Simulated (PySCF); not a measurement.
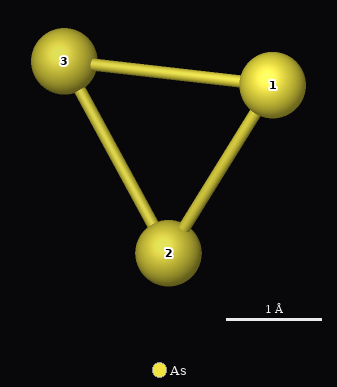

The input geometry (ball-and-stick view, seen at a tilt; atoms are numbered from 1 in the order of the input).

# Frequency calculation of As$_{3}$

- system: As$_{3}$, multiplicity 2
- method: UKS-based PBE0, As def2-TZVP; non-relativistic Hamiltonian; density fitting (PySCF 2.14.0)

## What the program printed
```
init E= -6706.84298876661
  alpha nocc = 50  HOMO = -0.202941051886355  LUMO = -0.0950334897747505
  beta  nocc = 49  HOMO = -0.26006035552748  LUMO = -0.110337593262852
  HOMO = -0.202941051886  LUMO = -0.110337593263  gap/eV = 2.51987
cycle= 1 E= -6706.84298876663  delta_E= -1.73e-11  |g|= 2.37e-06  |ddm|= 5.81e-06
  alpha nocc = 50  HOMO = -0.202940784121957  LUMO = -0.0950329348623251
  beta  nocc = 49  HOMO = -0.260059925854964  LUMO = -0.110337386107363
  HOMO = -0.202940784122  LUMO = -0.110337386107  gap/eV = 2.51987
Extra cycle  E= -6706.84298876663  delta_E= 5.46e-12  |g|= 3.12e-06  |ddm|= 5.2e-06
converged SCF energy = -6706.84298876663  <S^2> = 0.83752299  2S+1 = 2.0856874
```

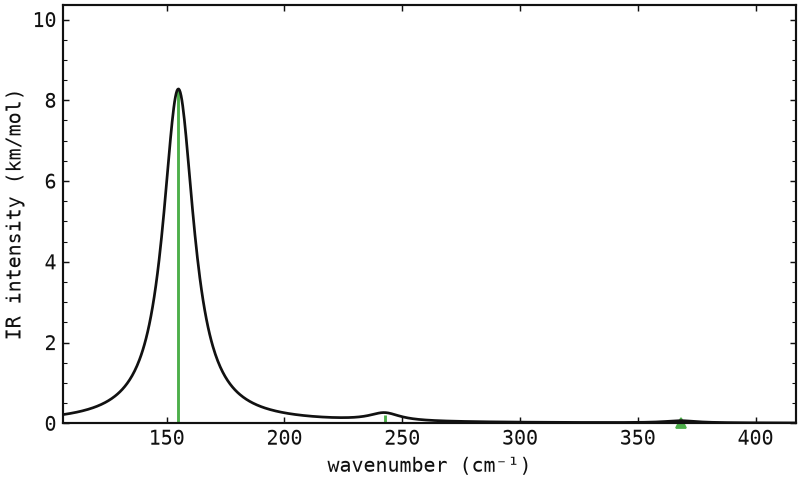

Harmonic infrared spectrum, unscaled: sticks (degenerate modes added up, dark ones marked on the axis) with a Lorentzian envelope of 16 cm⁻¹ full width, scaled to the tallest stick. 3 modes from 155 to 368 cm⁻¹, none imaginary. The strongest line is at 155 cm⁻¹ (8.3 km/mol). All modes, in cm⁻¹ (km/mol): 155 (8.3), 242 (0.2), 368 (0.1).

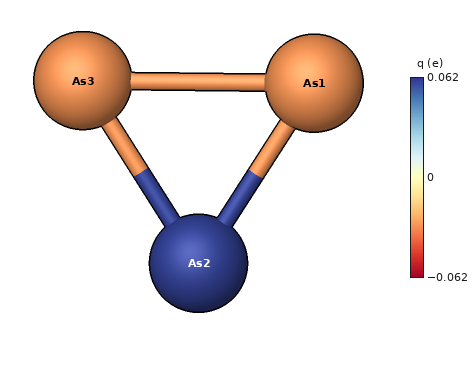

Mulliken charges, as the colour of each atom (ball-and-stick view, seen on its broad side; atoms are numbered from 1 in the order of the input; Mulliken charges depend strongly on the basis). By element: As −0.03 to +0.06 e.

This output came from the following input.

## Input file
```python
from pyscf import gto, scf, dft
mol = gto.M(atom='''
As     0.647603    -1.233992     0.000000
As    -1.295207     0.000000     0.000000
As     0.647603     1.233992     0.000000''',
    basis={'As': 'def2-TZVP'},
    charge=0, spin=1)
mf = dft.UKS(mol, xc='PBE0')
mf.grids.atom_grid = (75, 302)
aux = {'As': 'def2-universal-JKFIT'}
mf = mf.density_fit(auxbasis=aux)
mf.conv_tol = 1e-09
mf.diis_space = 10
mf.max_cycle = 60
mf.verbose = 4
mf.kernel()
```

The script is an equivalent of the set-up of the self-consistent field. The run itself was carried out by a driver, which started from the orbitals of the step before it where there was one and computed the further properties.

Command:
```bash
OMP_NUM_THREADS=4 python axn.py task.json out
```

## Key numbers

```csv
quantity,value
outcome,converged
total energy,−6706.842989 hartree
⟨S²⟩,0.838
zero-point energy,0.001744 hartree
dipole moment,0.50 D
"wavenumbers, lowest and highest",155 and 368 cm⁻¹
hardware,"4 threads of Arm Neoverse V1, 24 GiB of memory available, shared host"
wall time,1.7 min (CPU time 5.4 min)
peak memory,1.2 GiB
```

## Remarks

⟨S²⟩ is 0.84 against 0.75 for a pure state: the solution is spin-contaminated.
